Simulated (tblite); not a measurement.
Geometry relaxation, with input and output: GeSi2H6ClF

The run: geometry relaxation of GeSi2H6ClF. Method and program: GFN2-xTB geometry optimisation, gas phase (tblite 0.8.0).

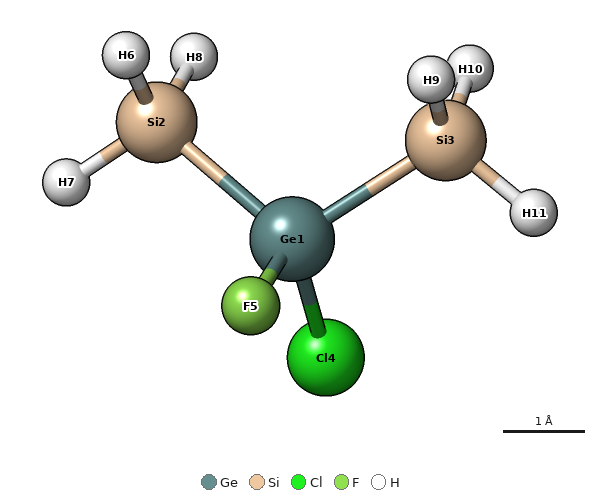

Fig. 1: The starting structure (ball-and-stick view, seen at a tilt; atoms are numbered from 1 in the order of the input). Sticks mark near contacts. Bond lengths as drawn: Cl–Ge 2.22 Å, F–Ge 1.75 Å, Ge–Si 2.31 to 2.32 Å and H–Si 1.40 to 1.43 Å.

**Input**
```
{"job": {"kind": "relax", "xc": "GFN2-xTB", "basis": "xTB"}, "charge": 0, "multiplicity": 1}
Ge     1.017867     0.015085     0.859507
Si    -0.386266    -1.479063    -0.219277
Si     0.744569     2.106876    -0.076942
Cl     3.130669    -0.641412     0.632925
F      0.578480     0.081818     2.555325
H     -1.725958    -1.167440     0.042436
H     -0.100900    -2.805259     0.212788
H     -0.167573    -1.419309    -1.628238
H     -0.525107     2.637703     0.286741
H      0.834169     2.038425    -1.501229
H      1.777654     2.957614     0.400949
```

The first line tells a small driver script what to run in tblite; the rest is the geometry in Å.

Machine: 1 CPU thread, shared host.

Command:
```bash
OMP_NUM_THREADS=1 python <driver script> task.json out
```

**Log**
```
step      E/eV     max force
  0    -485.35647    1.486
  1    -485.46484    0.898
  2    -485.58002    0.709
  3    -485.61072    0.631
  4    -485.64183    0.515
  5    -485.67328    0.502
  6    -485.69612    0.356
  7    -485.71147    0.404
  8    -485.72611    0.360
  9    -485.74224    0.397
 10    -485.75708    0.447
 11    -485.76676    0.311
 12    -485.77237    0.195
 13    -485.77598    0.181
 14    -485.77938    0.217
 15    -485.78328    0.193
 16    -485.78797    0.180
 17    -485.79223    0.131
 18    -485.79458    0.114
 19    -485.79566    0.098
 20    -485.79654    0.076
 21    -485.79784    0.100
 22    -485.80009    0.196
 23    -485.80406    0.324
 24    -485.81104    0.456
 25    -485.82219    0.523
 26    -485.83580    0.444
 27    -485.84598    0.245
 28    -485.84964    0.110
 29    -485.85084    0.092
 30    -485.85236    0.103
 31    -485.85424    0.125
 32    -485.85654    0.140
 33    -485.85881    0.123
 34    -485.86046    0.073
 35    -485.86135    0.060
 36    -485.86183    0.053
 37    -485.86226    0.053
 38    -485.86289    0.059
 39    -485.86375    0.062
 40    -485.86460    0.069
 41    -485.86515    0.062
 42    -485.86543    0.050
 43    -485.86564    0.042
 44    -485.86617    0.066
 45    -485.86691    0.075
 46    -485.86772    0.093
 47    -485.86827    0.084
 48    -485.86864    0.051
 49    -485.86894    0.049
 50    -485.86921    0.041
 51    -485.86950    0.050
 52    -485.86988    0.062
 53    -485.87039    0.060
 54    -485.87092    0.058
 55    -485.87124    0.035
 56    -485.87134    0.017
 57    -485.87137    0.018
 58    -485.87140    0.014
 59    -485.87144    0.016
 60    -485.87149    0.020
 61    -485.87153    0.017
 62    -485.87155    0.009
 63    -485.87156    0.004
```

**Trajectory as extended XYZ (Å, eV, eV/Å), 20 of the 33 frames kept, from step=0 to step=63**
```
11
Properties=species:S:1:pos:R:3:forces:R:3 step=0 energy=-485.35647
Ge    1.0179    0.0151    0.8595    0.8600  -0.3770  -0.8590
Si   -0.3863   -1.4791   -0.2193    0.7240  -0.5820   0.1790
Si    0.7446    2.1069   -0.0769    0.3030   0.3220   0.2410
Cl    3.1307   -0.6414    0.6329   -0.5510   0.1630   0.3150
F     0.5785    0.0818    2.5553    0.0320  -0.0310   0.7150
H    -1.7260   -1.1674    0.0424   -1.4180   0.3590   0.2620
H    -0.1009   -2.8053    0.2128    0.0610  -0.8650   0.1980
H    -0.1676   -1.4193   -1.6282    0.1470   0.1360  -0.7490
H    -0.5251    2.6377    0.2867   -0.7810   0.3110   0.1730
H     0.8342    2.0384   -1.5012    0.0050  -0.1370  -0.7030
H     1.7777    2.9576    0.4009    0.6170   0.7020   0.2290
11
Properties=species:S:1:pos:R:3:forces:R:3 step=4 energy=-485.64183
Ge    1.0759   -0.0051    0.7945   -0.4880   0.1620  -0.0150
Si   -0.3965   -1.5438   -0.2198   -0.2680  -0.2550  -0.0870
Si    0.7619    2.1706   -0.0690    0.0500   0.2920  -0.0440
Cl    3.0985   -0.6327    0.6732    0.2820  -0.0960   0.2020
F     0.5970    0.0744    2.5999    0.2390  -0.0670  -0.2550
H    -1.7932   -1.1498    0.0549    0.2620  -0.1260  -0.0590
H    -0.0995   -2.8987    0.2293   -0.1290  -0.1270  -0.0830
H    -0.1572   -1.4086   -1.6726   -0.0660  -0.0650   0.2320
H    -0.5748    2.6588    0.2958    0.1730   0.0030  -0.0610
H     0.8328    2.0277   -1.5392   -0.0170   0.0710   0.2470
H     1.8328    3.0322    0.4179   -0.0360   0.2080  -0.0780
11
Properties=species:S:1:pos:R:3:forces:R:3 step=6 energy=-485.69612
Ge    1.0559    0.0023    0.7680   -0.2840   0.0380   0.0150
Si   -0.4304   -1.5968   -0.2304    0.3090  -0.0230   0.1070
Si    0.7727    2.2273   -0.0709    0.1260  -0.1030   0.1060
Cl    3.1105   -0.6379    0.7097   -0.0210   0.0000   0.1340
F     0.6281    0.0648    2.5928    0.1670  -0.0400  -0.3120
H    -1.7935   -1.1550    0.0541   -0.0320  -0.1290  -0.0220
H    -0.1115   -2.9500    0.2280   -0.1820   0.0060  -0.1340
H    -0.1594   -1.4104   -1.6671   -0.1090  -0.1460   0.1240
H    -0.5775    2.6673    0.2934    0.1420   0.0920  -0.0420
H     0.8306    2.0301   -1.5299    0.0060   0.1540   0.1340
H     1.8522    3.0835    0.4173   -0.1230   0.1490  -0.1100
11
Properties=species:S:1:pos:R:3:forces:R:3 step=10 energy=-485.75708
Ge    1.0084    0.0122    0.7425    0.4330  -0.0660  -0.0880
Si   -0.4163   -1.6405   -0.2134   -0.1330   0.0980   0.0250
Si    0.8041    2.2564   -0.0475   -0.0410  -0.0480   0.0060
Cl    3.0966   -0.6366    0.7729   -0.2680   0.0760   0.0030
F     0.6900    0.0473    2.5263   -0.0670   0.0060   0.1320
H    -1.7914   -1.1947    0.0478    0.0630  -0.1510   0.0170
H    -0.1614   -3.0116    0.2012   -0.0520  -0.0830  -0.0090
H    -0.1833   -1.4471   -1.6449   -0.0150  -0.1290  -0.0730
H    -0.5496    2.7000    0.2843    0.0460   0.1120   0.0510
H     0.8322    2.0683   -1.4993    0.0610   0.1110  -0.0560
H     1.8484    3.1712    0.3951   -0.0270   0.0730  -0.0070
11
Properties=species:S:1:pos:R:3:forces:R:3 step=14 energy=-485.77938
Ge    1.0375    0.0086    0.7218   -0.1450   0.0230   0.0320
Si   -0.4205   -1.6523   -0.2084    0.0840  -0.0360  -0.0310
Si    0.8123    2.2666   -0.0414    0.0110   0.0310  -0.0330
Cl    3.0700   -0.6304    0.7969    0.2060  -0.0660  -0.0120
F     0.7014    0.0424    2.5211   -0.0610   0.0160   0.0040
H    -1.7914   -1.2292    0.0518   -0.0910  -0.0450   0.0640
H    -0.1880   -3.0396    0.1891   -0.0210   0.0430  -0.0030
H    -0.1947   -1.4819   -1.6463   -0.0140  -0.1040  -0.0430
H    -0.5333    2.7292    0.2910    0.0130   0.0610   0.0660
H     0.8432    2.1001   -1.4966    0.0520   0.0850  -0.0500
H     1.8411    3.2116    0.3860   -0.0330  -0.0080   0.0060
11
Properties=species:S:1:pos:R:3:forces:R:3 step=16 energy=-485.78797
Ge    1.0417    0.0104    0.7154   -0.1390  -0.0170   0.0480
Si   -0.4251   -1.6644   -0.2143    0.1570   0.0540   0.0680
Si    0.8149    2.2805   -0.0463    0.0310  -0.0620   0.0400
Cl    3.0806   -0.6353    0.8076    0.1110  -0.0320  -0.0250
F     0.6982    0.0419    2.5218   -0.0530   0.0220  -0.0770
H    -1.7936   -1.2571    0.0612   -0.1580   0.0140   0.0600
H    -0.2052   -3.0474    0.1821    0.0310  -0.0730   0.0490
H    -0.2026   -1.5153   -1.6489   -0.0040  -0.0580  -0.1440
H    -0.5190    2.7521    0.3032   -0.0720   0.0520   0.0590
H     0.8567    2.1291   -1.4983    0.0270   0.0560  -0.1270
H     1.8310    3.2305    0.3815    0.0690   0.0430   0.0500
11
Properties=species:S:1:pos:R:3:forces:R:3 step=20 energy=-485.79654
Ge    1.0395    0.0091    0.7152    0.0160   0.0050  -0.0380
Si   -0.4218   -1.6702   -0.2158   -0.0450  -0.0550  -0.0240
Si    0.8184    2.2889   -0.0495    0.0130   0.0400  -0.0060
Cl    3.0961   -0.6411    0.8109   -0.0640   0.0210  -0.0250
F     0.6841    0.0454    2.5141   -0.0480   0.0170  -0.0570
H    -1.8053   -1.2821    0.0760    0.0560  -0.0050  -0.0030
H    -0.2135   -3.0599    0.1840    0.0480   0.0240   0.0390
H    -0.2108   -1.5533   -1.6648   -0.0260  -0.0240   0.0460
H    -0.5119    2.7770    0.3214    0.0320  -0.0210  -0.0040
H     0.8722    2.1632   -1.5120   -0.0070   0.0390   0.0410
H     1.8307    3.2481    0.3854    0.0240  -0.0400   0.0310
11
Properties=species:S:1:pos:R:3:forces:R:3 step=24 energy=-485.81104
Ge    1.0283    0.0083    0.6774   -0.1700   0.1170  -0.4060
Si   -0.4333   -1.7151   -0.2220    0.1890  -0.0400   0.0440
Si    0.8403    2.3261   -0.0490    0.0490  -0.0140   0.0390
Cl    3.0746   -0.6340    0.7935    0.0740  -0.0310   0.0240
F     0.6135    0.0683    2.4396   -0.0440   0.0010   0.1830
H    -1.8004   -1.3213    0.1043   -0.0600  -0.0120  -0.0060
H    -0.1763   -3.0856    0.2333    0.0010   0.1120  -0.0150
H    -0.2464   -1.6397   -1.6778   -0.0380  -0.0290   0.0770
H    -0.4877    2.8047    0.3542    0.0930  -0.0160  -0.0370
H     0.8925    2.2585   -1.5190   -0.0090   0.0360   0.1220
H     1.8725    3.2549    0.4303   -0.0840  -0.1260  -0.0240
11
Properties=species:S:1:pos:R:3:forces:R:3 step=26 energy=-485.83580
Ge    0.9928    0.0203    0.5694   -0.1890   0.1280  -0.3810
Si   -0.4354   -1.7940   -0.2273    0.2110   0.0960   0.1270
Si    0.8846    2.3849   -0.0438    0.0320  -0.0920   0.0220
Cl    3.0358   -0.6224    0.7615    0.0970  -0.0400   0.0530
F     0.4769    0.1112    2.3137    0.0070  -0.0150   0.1530
H    -1.7862   -1.4033    0.1541   -0.1270  -0.0230  -0.0130
H    -0.1109   -3.1123    0.3193    0.0130   0.0500  -0.0170
H    -0.3198   -1.8092   -1.6869   -0.0120  -0.0210  -0.0030
H    -0.4234    2.8558    0.4099   -0.0100   0.0300  -0.0210
H     0.9307    2.4448   -1.5124    0.0020  -0.0070   0.0910
H     1.9325    3.2491    0.5075   -0.0240  -0.1060  -0.0110
11
Properties=species:S:1:pos:R:3:forces:R:3 step=30 energy=-485.85236
Ge    0.9552    0.0403    0.4798    0.0580   0.0040   0.0520
Si   -0.4190   -1.8144   -0.2165   -0.0780  -0.0070  -0.0150
Si    0.9071    2.3965   -0.0369   -0.0660   0.0780   0.0120
Cl    3.0062   -0.6132    0.7315   -0.0350   0.0090   0.0180
F     0.3932    0.1376    2.2408    0.0710  -0.0170  -0.0720
H    -1.7785   -1.4400    0.1735   -0.0270  -0.0560  -0.0150
H    -0.0507   -3.1001    0.3760    0.0240   0.0470  -0.0120
H    -0.3607   -1.8934   -1.6807    0.0220  -0.0170   0.0390
H    -0.3928    2.8718    0.4330   -0.0250   0.0450   0.0020
H     0.9461    2.5380   -1.4943    0.0270  -0.0180  -0.0250
H     1.9714    3.2020    0.5587    0.0300  -0.0670   0.0150
11
Properties=species:S:1:pos:R:3:forces:R:3 step=34 energy=-485.86046
Ge    0.9527    0.0559    0.4423   -0.0380  -0.0410   0.0380
Si   -0.4306   -1.8151   -0.2105    0.0070  -0.0580  -0.0430
Si    0.8956    2.4239   -0.0343    0.0410   0.0050  -0.0290
Cl    2.9906   -0.6100    0.7350   -0.0080   0.0150  -0.0160
F     0.3929    0.1392    2.1965    0.0240   0.0100   0.0160
H    -1.8010   -1.4828    0.1770   -0.0110  -0.0180  -0.0040
H    -0.0203   -3.0838    0.3922    0.0080   0.0500   0.0150
H    -0.3681   -1.9394   -1.6704    0.0010   0.0120   0.0070
H    -0.3992    2.9073    0.4467    0.0360   0.0390  -0.0280
H     0.9657    2.5697   -1.4938   -0.0140   0.0190   0.0500
H     1.9993    3.1602    0.5844   -0.0450  -0.0320  -0.0070
11
Properties=species:S:1:pos:R:3:forces:R:3 step=38 energy=-485.86289
Ge    0.9313    0.0590    0.4066   -0.0150   0.0020   0.0010
Si   -0.4318   -1.8352   -0.2148   -0.0340   0.0030   0.0120
Si    0.9069    2.4360   -0.0353   -0.0330  -0.0350   0.0340
Cl    2.9722   -0.6020    0.7145   -0.0230   0.0130  -0.0110
F     0.3519    0.1562    2.1522    0.0270   0.0000   0.0400
H    -1.8020   -1.5204    0.1893   -0.0060  -0.0160  -0.0140
H     0.0182   -3.0652    0.4284    0.0230  -0.0300   0.0240
H    -0.3900   -1.9969   -1.6685    0.0130   0.0070  -0.0420
H    -0.3754    2.9361    0.4597    0.0140   0.0310  -0.0220
H     0.9794    2.6340   -1.4833    0.0020   0.0080  -0.0400
H     2.0169    3.1235    0.6162    0.0320   0.0170   0.0190
11
Properties=species:S:1:pos:R:3:forces:R:3 step=40 energy=-485.86460
Ge    0.9194    0.0553    0.4035    0.0130   0.0430   0.0360
Si   -0.4384   -1.8395   -0.2179   -0.0280   0.0030   0.0180
Si    0.9057    2.4314   -0.0341   -0.0610   0.0110   0.0310
Cl    2.9636   -0.5960    0.7112   -0.0260   0.0030  -0.0300
F     0.3662    0.1573    2.1575    0.0020  -0.0080   0.0220
H    -1.8121   -1.5352    0.1848    0.0070  -0.0200  -0.0210
H     0.0314   -3.0552    0.4379    0.0070  -0.0440   0.0090
H    -0.3867   -1.9991   -1.6723    0.0050  -0.0010  -0.0200
H    -0.3711    2.9578    0.4518    0.0270   0.0010  -0.0140
H     0.9805    2.6407   -1.4799    0.0130  -0.0040  -0.0540
H     2.0190    3.1076    0.6225    0.0420   0.0170   0.0230
11
Properties=species:S:1:pos:R:3:forces:R:3 step=44 energy=-485.86617
Ge    0.9233    0.0559    0.4339   -0.0340  -0.0030  -0.0070
Si   -0.4429   -1.8331   -0.2186    0.0420   0.0030   0.0170
Si    0.8961    2.4271   -0.0344    0.0580   0.0130  -0.0270
Cl    2.9677   -0.5969    0.7144   -0.0070   0.0010  -0.0320
F     0.4010    0.1466    2.1945   -0.0150  -0.0010   0.0290
H    -1.8201   -1.5305    0.1710   -0.0010  -0.0180  -0.0180
H     0.0156   -3.0642    0.4224   -0.0110   0.0020  -0.0120
H    -0.3711   -1.9684   -1.6769   -0.0030  -0.0010   0.0230
H    -0.3788    2.9611    0.4376   -0.0290   0.0200   0.0060
H     0.9760    2.6075   -1.4880    0.0030  -0.0100   0.0220
H     2.0108    3.1199    0.6092   -0.0040  -0.0060  -0.0010
11
Properties=species:S:1:pos:R:3:forces:R:3 step=48 energy=-485.86864
Ge    0.8885    0.0719    0.4366   -0.0160  -0.0460  -0.0130
Si   -0.4396   -1.8462   -0.2139   -0.0230  -0.0020   0.0100
Si    0.9034    2.4426   -0.0360   -0.0210   0.0050   0.0320
Cl    2.9394   -0.5860    0.6752   -0.0020   0.0070  -0.0280
F     0.4004    0.1488    2.2094   -0.0170   0.0090  -0.0050
H    -1.8316   -1.5799    0.1517    0.0090  -0.0040   0.0120
H     0.0381   -3.0633    0.4407   -0.0060   0.0130  -0.0220
H    -0.3743   -1.9905   -1.6719    0.0370   0.0020   0.0240
H    -0.3634    3.0067    0.4278   -0.0070   0.0080   0.0070
H     0.9887    2.6289   -1.4864    0.0270  -0.0140  -0.0070
H     2.0279    3.0920    0.6315    0.0190   0.0240  -0.0100
11
Properties=species:S:1:pos:R:3:forces:R:3 step=50 energy=-485.86921
Ge    0.8806    0.0702    0.4344    0.0080   0.0230   0.0090
Si   -0.4401   -1.8488   -0.2115   -0.0250  -0.0020  -0.0120
Si    0.9047    2.4462   -0.0341   -0.0350  -0.0080   0.0200
Cl    2.9343   -0.5836    0.6655   -0.0060   0.0020  -0.0260
F     0.3968    0.1503    2.2106   -0.0130   0.0030  -0.0210
H    -1.8323   -1.5878    0.1498   -0.0200   0.0020   0.0230
H     0.0419   -3.0621    0.4422    0.0060  -0.0210  -0.0010
H    -0.3720   -1.9943   -1.6683    0.0380   0.0010   0.0050
H    -0.3629    3.0143    0.4276    0.0220  -0.0010  -0.0010
H     0.9931    2.6314   -1.4861    0.0250  -0.0140   0.0200
H     2.0333    3.0893    0.6349    0.0010   0.0150  -0.0170
11
Properties=species:S:1:pos:R:3:forces:R:3 step=54 energy=-485.87092
Ge    0.8610    0.0746    0.4452   -0.0040   0.0370  -0.0170
Si   -0.4462   -1.8552   -0.2053    0.0110  -0.0120   0.0140
Si    0.9023    2.4531   -0.0254    0.0550  -0.0110  -0.0160
Cl    2.9205   -0.5774    0.6282    0.0010  -0.0020  -0.0040
F     0.3942    0.1505    2.2252   -0.0010  -0.0030  -0.0050
H    -1.8436   -1.6105    0.1460   -0.0220   0.0030   0.0150
H     0.0418   -3.0738    0.4361    0.0000   0.0020   0.0140
H    -0.3474   -1.9945   -1.6592    0.0120   0.0060  -0.0320
H    -0.3592    3.0397    0.4234   -0.0060   0.0090   0.0070
H     1.0130    2.6206   -1.4794   -0.0030  -0.0120   0.0370
H     2.0412    3.0979    0.6302   -0.0430  -0.0160  -0.0120
11
Properties=species:S:1:pos:R:3:forces:R:3 step=58 energy=-485.87140
Ge    0.8493    0.0799    0.4321    0.0000  -0.0010  -0.0020
Si   -0.4480   -1.8630   -0.2038    0.0000   0.0030  -0.0080
Si    0.9070    2.4568   -0.0229   -0.0080   0.0030  -0.0010
Cl    2.9107   -0.5734    0.6129   -0.0050   0.0000  -0.0030
F     0.3805    0.1557    2.2126    0.0030  -0.0030  -0.0060
H    -1.8475   -1.6251    0.1504    0.0060  -0.0060   0.0040
H     0.0557   -3.0695    0.4487   -0.0070   0.0030   0.0080
H    -0.3469   -2.0100   -1.6586    0.0030   0.0040   0.0020
H    -0.3512    3.0524    0.4266    0.0070  -0.0010   0.0050
H     1.0211    2.6354   -1.4727    0.0020  -0.0090  -0.0110
H     2.0470    3.0857    0.6396   -0.0010   0.0070   0.0120
11
Properties=species:S:1:pos:R:3:forces:R:3 step=60 energy=-485.87149
Ge    0.8469    0.0809    0.4300    0.0030   0.0000   0.0020
Si   -0.4481   -1.8637   -0.2038   -0.0010   0.0140  -0.0150
Si    0.9074    2.4584   -0.0227   -0.0110  -0.0080  -0.0130
Cl    2.9087   -0.5729    0.6093   -0.0060   0.0000  -0.0030
F     0.3794    0.1556    2.2109    0.0030  -0.0030  -0.0050
H    -1.8475   -1.6277    0.1514    0.0020  -0.0040   0.0010
H     0.0566   -3.0675    0.4517   -0.0020  -0.0080   0.0090
H    -0.3452   -2.0101   -1.6588    0.0000   0.0000   0.0080
H    -0.3502    3.0541    0.4279    0.0050   0.0010   0.0010
H     1.0226    2.6339   -1.4736    0.0010  -0.0040   0.0060
H     2.0471    3.0841    0.6428    0.0030   0.0110   0.0100
11
Properties=species:S:1:pos:R:3:forces:R:3 step=63 energy=-485.87156
Ge    0.8453    0.0816    0.4317    0.0010  -0.0010  -0.0010
Si   -0.4481   -1.8630   -0.2042    0.0000   0.0020   0.0010
Si    0.9071    2.4583   -0.0230    0.0020  -0.0010   0.0000
Cl    2.9065   -0.5725    0.6059    0.0030  -0.0020  -0.0020
F     0.3824    0.1540    2.2130    0.0010  -0.0020   0.0000
H    -1.8479   -1.6307    0.1509   -0.0020   0.0010  -0.0030
H     0.0535   -3.0682    0.4522    0.0000   0.0010   0.0030
H    -0.3417   -2.0074   -1.6587   -0.0020  -0.0020   0.0010
H    -0.3489    3.0567    0.4277   -0.0020   0.0010  -0.0020
H     1.0242    2.6290   -1.4741    0.0000   0.0000   0.0040
H     2.0452    3.0873    0.6436   -0.0020   0.0030   0.0010
```

**Results in brief**

| quantity | value |
| --- | --- |
| outcome | converged |
| total energy | −485.8716 eV |
| wall time | 1.5 s |
| peak memory | 0.18 GiB |

Hardware: one thread of Arm Neoverse V1. The machine was shared with other jobs.
